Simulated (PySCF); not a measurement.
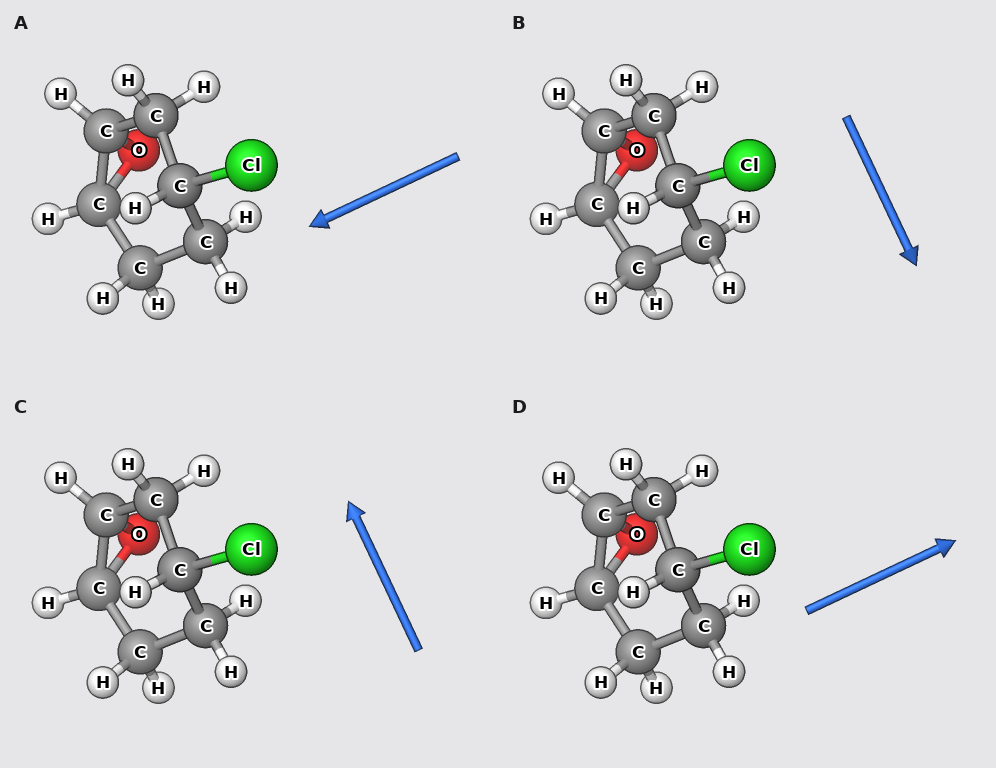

The same molecule four times, each with an arrow. Computed geometry: GFN2-xTB optimisation. No frequency run is at hand to confirm it as a minimum. Level of theory: PBE0/def2-SVPD, gas phase (PySCF 2.14.0).

Question: Which arrow points along the dipole moment, from the negative to the positive end?

Answer: A. The dipole moment is 2.55 D.

Run time: the TDDFT PBE0/def2-SVPD run behind this (17 atoms in its input) took 82 s on one thread of Arm Neoverse N1, with a peak memory of 0.91 GiB. The host was shared with other jobs, which can slow a run.
